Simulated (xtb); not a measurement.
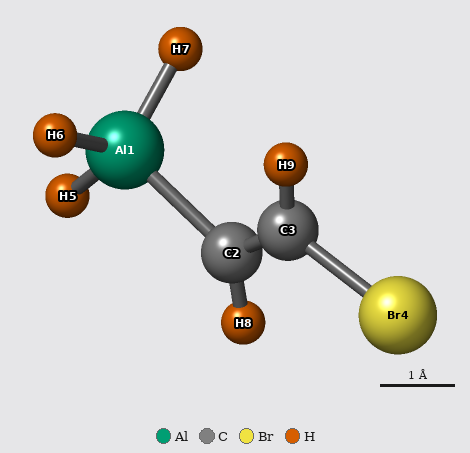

*The input geometry (ball-and-stick view, seen at a tilt; atoms are numbered from 1 in the order of the input). Sticks mark near contacts.*

## Molecular dynamics of C2H5AlBr (charge −1) (part 1 of 2)

- system: C2H5AlBr, charge −1
- method: GFN0-xTB (xtb 6.7.1)

The geometry comes from this level: GFN2-xTB.

**Input file (coord)**
```
$coord angs
    -0.9481800     1.0594900     0.4467300  Al
    -0.1476200    -0.6755000    -0.3572200  C
     1.1433800    -0.7959300    -0.2939300  C
     2.2018900    -2.3701300    -0.9893700  Br
    -2.5311500     0.9503200     0.2332100  H
    -0.5340100     1.1075300     1.9971700  H
    -0.3020000     2.2987100    -0.3425600  H
    -0.7322400    -1.4707600    -0.8184600  H
     1.8499300    -0.1037300     0.1244300  H
$end
```

**File xtb.inp**
```
$md
   temp=200
   time=1
   step=0.5
   dump=50.0
   hmass=1
   shake=0
$end
```

Run on 1 thread of Intel Xeon (Granite Rapids), 64 GiB of memory available, shared host.

Launch command:
```bash
xtb coord --gfn 0 -I xtb.inp --md -c -1 --uhf 0 > run.log 2> xtb.err
```

**Output**
```
* xtb version 6.7.1
   ID    Z sym.   atoms
    1   13 Al     1
    2    6 C      2, 3
    3   35 Br     4
    4    1 H      5-9

           -------------------------------------------------
          |                Calculation Setup                |
           -------------------------------------------------

          program call               : xtb coord --gfn 0 -I xtb.inp --md -c -1 --uhf 0
          coordinate file            : coord
          omp threads                :                     1

           -------------------------------------------------
          |                 G F N 0 - x T B                 |
           -------------------------------------------------

      * Hamiltonian:
        H0-scaling (s, p, d)           2.000000    2.486800    2.270000
        zeta-weighting                 1.000000
      * Dispersion:
        s8                             2.850000
        a1                             0.800000
        a2                             4.600000
        s9                             0.000000
      * Repulsion:
        kExp                           1.500000
        rExp                           1.000000
      * Coulomb:
        alpha                          0.000000
        third order                    atomic
        anisotropic                    false
      * Polar bond correction:
        rad-shift                      0.053700
        strength                      -0.012900
        en-exp                         3.484700
        en-scale                       0.509700

          ...................................................
          :                      SETUP                      :
          :.................................................:
          :  # basis functions                  38          :
          :  # atomic orbitals                  36          :
          :  # shells                           20          :
          :  # electrons                        24          :
          :  electronic temp.          300.0000000     K    :
          :  accuracy                    1.0000000          :
          :  -> integral cutoff          0.2500000E+02      :
          :  -> integral neglect         0.1000000E-07      :
          ...................................................
  Checking positiv definite overlap ...  done.

         #    Occupation            Energy/Eh            Energy/eV
      -------------------------------------------------------------
         1        2.0000           -0.7304922             -19.8777
       ...           ...                  ...                  ...
         6        2.0000           -0.5141934             -13.9919
         7        2.0000           -0.5104988             -13.8914
         8        2.0000           -0.5024414             -13.6721
         9        2.0000           -0.4613797             -12.5548
        10        2.0000           -0.4222326             -11.4895
        11        2.0000           -0.4161228             -11.3233
        12        2.0000           -0.4139795             -11.2650 (HOMO)
        13                         -0.2679668              -7.2917 (LUMO)
        14                         -0.2604771              -7.0879
        15                         -0.1670827              -4.5466
        16                         -0.1563992              -4.2558
        17                         -0.1416883              -3.8555
       ...                                ...                  ...
        36                          1.5799440              42.9925
      -------------------------------------------------------------
                  HL-Gap            0.1460127 Eh            3.9732 eV
             Fermi-level            0.0000000 Eh            0.0000 eV

 EHT (total)                   0 d,  0 h,  0 min,  0.002 sec
 EHT setup                      ...        0 min,  0.000 sec (  2.600%)
 Coordination number            ...        0 min,  0.000 sec (  1.428%)
 EEQ model density              ...        0 min,  0.000 sec (  1.408%)
 D4 Dispersion                  ...        0 min,  0.000 sec (  4.658%)
 Integral evaluation            ...        0 min,  0.001 sec ( 30.277%)
 Cholesky factorization         ...        0 min,  0.000 sec (  1.623%)
 Zeroth order Hamiltonian       ...        0 min,  0.000 sec ( 11.171%)
 Gradient calculation           ...        0 min,  0.001 sec ( 44.531%)

         :::::::::::::::::::::::::::::::::::::::::::::::::::::
         ::                     SUMMARY                     ::
         :::::::::::::::::::::::::::::::::::::::::::::::::::::
         :: total energy             -13.544397655494 Eh    ::
         :: gradient norm              0.049994651221 Eh/a0 ::
         :: HOMO-LUMO gap              3.973206497786 eV    ::
         ::.................................................::
         :: H0 energy                -12.465923905134 Eh    ::
         :: repulsion energy           0.116471844614 Eh    ::
         :: electrostat energy        -1.192475454389 Eh    ::
         :: -> Gsolv                   0.000000000000 Eh    ::
         ::    -> Gsasa                0.000000000000 Eh    ::
         ::    -> Gshift               0.000000000000 Eh    ::
         :: dispersion energy         -0.002470140585 Eh    ::
         :: short-range corr.          0.000000000000 Eh    ::
         :: add. restraining           0.000000000000 Eh    ::
         :: total charge              -1.000000000000 e     ::
         :::::::::::::::::::::::::::::::::::::::::::::::::::::

           -------------------------------------------------
          |                Property Printout                |
           -------------------------------------------------

    * Orbital Energies and Occupations

         #    Occupation            Energy/Eh            Energy/eV
      -------------------------------------------------------------
         1        2.0000           -0.7304922             -19.8777
         2        2.0000           -0.6323492             -17.2071
         3        2.0000           -0.5904026             -16.0657
         4        2.0000           -0.5221417             -14.2082
         5        2.0000           -0.5167281             -14.0609
         6        2.0000           -0.5141934             -13.9919
         7        2.0000           -0.5104988             -13.8914
         8        2.0000           -0.5024414             -13.6721
         9        2.0000           -0.4613797             -12.5548
        10        2.0000           -0.4222326             -11.4895
        11        2.0000           -0.4161228             -11.3233
        12        2.0000           -0.4139795             -11.2650 (HOMO)
        13                         -0.2679668              -7.2917 (LUMO)
        14                         -0.2604771              -7.0879
        15                         -0.1670827              -4.5466
        16                         -0.1563992              -4.2558
        17                         -0.1416883              -3.8555
        18                         -0.1350865              -3.6759
        19                         -0.1050511              -2.8586
        20                         -0.1008063              -2.7431
        21                         -0.0961787              -2.6172
        22                         -0.0745785              -2.0294
        23                         -0.0490108              -1.3337
       ...                                ...                  ...
        36                          1.5799440              42.9925
      -------------------------------------------------------------
                  HL-Gap            0.1460127 Eh            3.9732 eV
             Fermi-level            0.0000000 Eh            0.0000 eV

     #   Z          covCN         q      C6AA      α(0)
     1  13 Al       3.459     0.261   140.917    23.116
     2   6 C        2.754    -0.378    41.118    10.467
     3   6 C        2.856    -0.057    31.005     9.098
     4  35 Br       0.934    -0.429   192.610    22.391
     5   1 H        0.866    -0.172     8.972     4.691
     6   1 H        0.864    -0.160     8.268     4.504
     7   1 H        0.864    -0.160     8.267     4.503
     8   1 H        0.925     0.079     1.988     2.205
     9   1 H        0.927     0.016     2.797     2.615

 Mol. C6AA /au·bohr⁶  :       2434.852504
 Mol. C8AA /au·bohr⁸  :     109164.145053
 Mol. α(0) /au        :         83.589919

Wiberg/Mayer (AO) data.
largest (>0.10) Wiberg bond orders for each atom

 ---------------------------------------------------------------------------
     #   Z sym  total        # sym  WBO       # sym  WBO       # sym  WBO
 ---------------------------------------------------------------------------
     1  13 Al   3.488 --     7 H    0.885     6 H    0.885     5 H    0.882
                             2 C    0.706
     2   6 C    3.798 --     3 C    1.985     8 H    0.957     1 Al   0.706
                             4 Br   0.142
     3   6 C    3.937 --     2 C    1.985     9 H    0.945     4 Br   0.933
     4  35 Br   1.158 --     3 C    0.933     2 C    0.142
     5   1 H    0.883 --     1 Al   0.882
     6   1 H    0.885 --     1 Al   0.885
     7   1 H    0.885 --     1 Al   0.885
     8   1 H    0.998 --     2 C    0.957
     9   1 H    0.993 --     3 C    0.945
 ---------------------------------------------------------------------------

Topologies differ in total number of bonds
Writing topology from bond orders to xtbtopo.mol

 dipole moment from electron density (au)
     X       Y       Z
   1.1713  -1.0631  -0.4272  total (Debye):    4.165

           -------------------------------------------------
          | TOTAL ENERGY              -13.544397655494 Eh   |
          | GRADIENT NORM               0.049994651221 Eh/α |
          | HOMO-LUMO GAP               3.973206497786 eV   |
           -------------------------------------------------
           -------------------------------------------------
          |               Molecular Dynamics                |
           -------------------------------------------------
 trajectories on xtb.trj or xtb.trj.<n>

 MD time /ps        :    1.00
 dt /fs             :    0.50
 SCC accuracy       :    2.00
 temperature /K     :  200.00
 max steps          :  2000
 block length (av.) :  5000
 dumpstep(trj) /fs  :   50.00   100
 dumpstep(coords)/fs: 1000.00  2000
 H atoms mass (amu) :     1
 # deg. of freedom  :    27
 SHAKE off
 Berendsen THERMOSTAT on
         time (ps)    <Epot>      Ekin   <T>   T     Etot
      0    0.00      0.00000   0.0228    0.    0.   -13.52160
    200    0.10    -13.47079   0.0185  330.  434.   -13.52527
    400    0.20    -13.50505   0.0110  332.  256.   -13.52568
    600    0.30    -13.51664   0.0113  328.  265.   -13.52718
    800    0.40    -13.52241   0.0129  320.  302.   -13.52787
   1000    0.50    -13.52611   0.0105  317.  246.   -13.52844
   1200    0.60    -13.52851   0.0125  310.  293.   -13.53002
   1400    0.70    -13.53024   0.0086  303.  201.   -13.53021
   1600    0.80    -13.53169   0.0131  300.  306.   -13.53017
   1800    0.90    -13.53283   0.0149  296.  349.   -13.53099
 average properties
 Epot               :  -13.533718961316838
 Epot (accurate SCC):  -13.540422187524863
 Ekin               :   1.2468990392551260E-002
 Etot               :  -13.521249970924288
 T                  :   291.65921938707407
 thermostating problem
 normal exit of md()

------------------------------------------------------------------------
------------------------------------------------------------------------
 total:
 *  cpu-time:     0 d,  0 h,  0 min,  2.987 sec
 * ratio c/w:     0.985 speedup
 SCF:
 *  cpu-time:     0 d,  0 h,  0 min,  0.002 sec
 * ratio c/w:     1.000 speedup
 MD:
 *  cpu-time:     0 d,  0 h,  0 min,  2.979 sec
 * ratio c/w:     0.985 speedup
```

**Standard error**
```
normal termination of xtb
```
